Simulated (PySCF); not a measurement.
## Run report: C6H6B2, NMR shielding calculation

The run: NMR shielding calculation of C6H6B2, SMILES C#CB1C=CBC=C1. Method and program: GIAO PBE0/pcSseg-1 NMR shielding, non-relativistic, gas phase (PySCF 2.14.0).

The geometry comes from this level: GFN2-xTB. Figures and captions count atoms from 1; the log counts them from 0 in places.

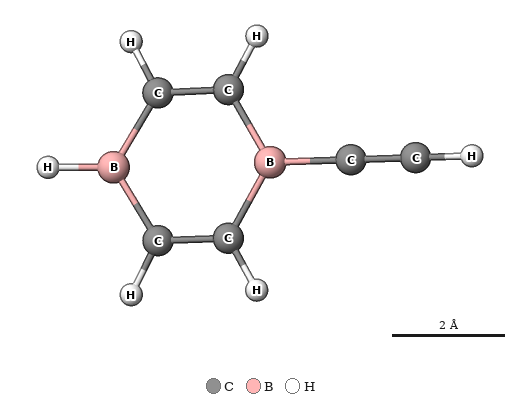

Fig. 1: The structure (ball-and-stick view, seen at a tilt).

Results in brief:

- outcome: converged
- total energy: −281.455524 hartree
- HOMO: −7.59 eV
- LUMO: −3.55 eV
- dipole moment: 0.92 D
- isotropic shielding, C: 18.7 to 82.0 ppm
- isotropic shielding, B: 35.8 to 54.5 ppm
- isotropic shielding, H: 23.9 to 27.2 ppm
- hardware: 1 CPU thread, shared host
- wall time: 20 s
- peak memory: 0.76 GiB

Remarks:

Settings chosen away from the usual ones: PBE0/pcSseg-1.

The input:
```
{"job": {"kind": "nmr", "xc": "PBE0", "basis": "pcSseg-1", "pop": true}, "charge": 0, "multiplicity": 1}
C      3.478094    -0.056239     0.019761
C      2.271455    -0.037206     0.027013
B      0.767046    -0.012878     0.043519
C     -0.008224     1.339730     0.001155
C     -1.351854     1.353969    -0.080432
B     -2.158398     0.034180     0.056302
C     -1.394850    -1.308330    -0.103618
C     -0.051949    -1.338889    -0.012843
H      4.530456    -0.072267     0.016777
H      0.534146     2.281454    -0.008377
H     -1.860633     2.311798    -0.152226
H     -3.281758     0.049032     0.393760
H     -1.934532    -2.247518    -0.194030
H      0.460322    -2.297310    -0.028928
```

The first line tells a small driver script what to run in PySCF; the rest is the geometry in Å.

Launched with:
```bash
OMP_NUM_THREADS=1 python <driver script> task.json out
```

Log:
```
coarse grid: 12408 points
cycle   1  E = -281.3575962963  dE =  1.059e+00  |g| = 4.289e-01  |ddm| = 3.522e+00
cycle   2  E = -281.3449532944  dE =  1.264e-02  |g| = 4.884e-01  |ddm| = 9.072e-01
cycle   3  E = -281.4019754792  dE = -5.702e-02  |g| = 1.827e-01  |ddm| = 4.885e-01
cycle   4  E = -281.4103923760  dE = -8.417e-03  |g| = 3.699e-02  |ddm| = 1.403e-01
cycle   5  E = -281.4106670270  dE = -2.747e-04  |g| = 1.758e-02  |ddm| = 4.006e-02
cycle   6  E = -281.4107483570  dE = -8.133e-05  |g| = 4.862e-03  |ddm| = 1.846e-02
cycle   7  E = -281.4107552019  dE = -6.845e-06  |g| = 1.059e-03  |ddm| = 4.998e-03
final grid: 121896 points
cycle   8  E = -281.4555087452  dE = -3.351e-05  |g| = 7.338e-03  |ddm| = 3.571e-02
cycle   9  E = -281.4555064137  dE =  2.332e-06  |g| = 8.013e-03  |ddm| = 1.393e-02
cycle  10  E = -281.4555232607  dE = -1.685e-05  |g| = 1.053e-03  |ddm| = 7.426e-03
cycle  11  E = -281.4555235133  dE = -2.526e-07  |g| = 4.521e-04  |ddm| = 1.118e-03
cycle  12  E = -281.4555235653  dE = -5.198e-08  |g| = 1.414e-04  |ddm| = 4.380e-04
cycle  13  E = -281.4555235699  dE = -4.643e-09  |g| = 4.931e-05  |ddm| = 1.223e-04
cycle  14  E = -281.4555235705  dE = -5.634e-10  |g| = 1.579e-05  |ddm| = 4.575e-05
```

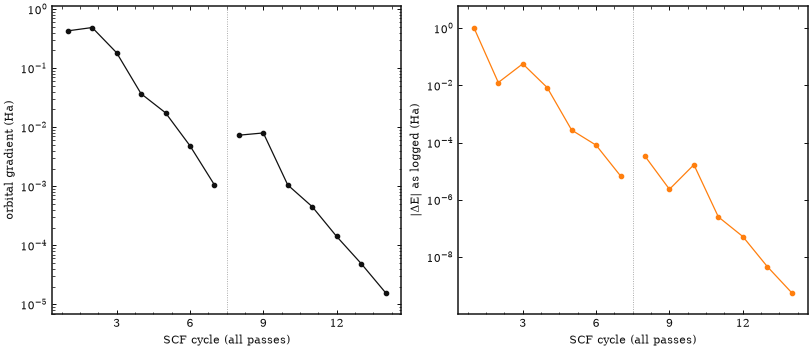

Fig. 2: Convergence of the self-consistent field: orbital gradient and size of the energy change against the SCF cycle. The dotted line marks the change from a coarse to the final integration grid. The first 7 cycles use a coarse grid, the final grid takes over at cycle 8, and the field converges after 14 cycles in all.

```
converged SCF energy = -281.4555235705

GIAO shielding tensors (ppm)
atom      isotropic    diamagn.    paramagn.     s11        s22        s33       span
  0 C       54.051     261.106    -207.055     -1.575     23.291    140.438    142.013
  1 C       82.046     255.284    -173.238    -22.985    -12.803    281.925    304.910
  2 B       54.541     191.447    -136.906      9.990     28.959    124.674    114.684
  3 C       23.564     256.592    -233.029    -99.886      5.791    164.785    264.671
  4 C       19.023     255.050    -236.026   -116.644      1.054    172.661    289.306
  5 B       35.793     190.731    -154.938    -10.364     -6.452    124.194    134.558
  6 C       18.703     255.043    -236.340   -116.896      0.612    172.393    289.289
  7 C       23.542     256.597    -233.055    -99.703      5.624    164.704    264.407
  8 H       27.248      33.057      -5.810     24.830     25.382     31.532      6.702
  9 H       24.395      30.553      -6.157     19.776     24.654     28.757      8.981
 10 H       23.862      29.629      -5.766     18.634     25.082     27.871      9.238
 11 H       25.104      29.020      -3.916     20.297     26.915     28.099      7.803
 12 H       23.851      29.624      -5.773     18.614     25.080     27.859      9.246
 13 H       24.392      30.548      -6.155     19.777     24.649     28.751      8.974
```

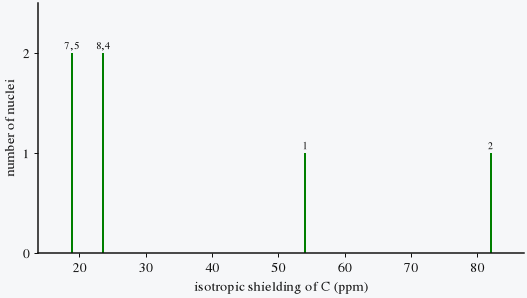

Fig. 3: Isotropic shieldings of the carbon nuclei in this fixed geometry, labelled by atom number; shielding grows to the right, so chemical shift grows to the left. The least shielded is C7 (18.7 ppm), the most shielded C2 (82.0 ppm).

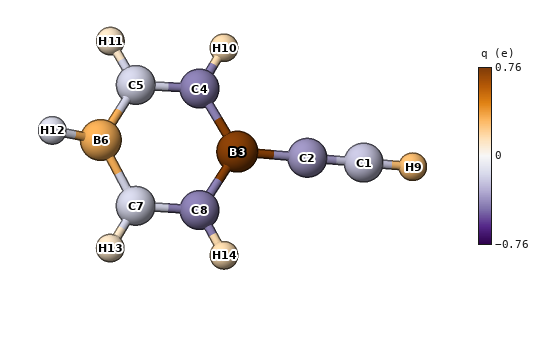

Fig. 4: ESP-fitted charges, as the colour of each atom (ball-and-stick view, seen at a tilt; atoms are numbered from 1 in the order of the input). By element: C −0.41 to −0.17, B +0.33 to +0.72 and H −0.13 to +0.28 e.

Hardware used: one thread of Arm Neoverse V1. The machine was shared with other jobs.
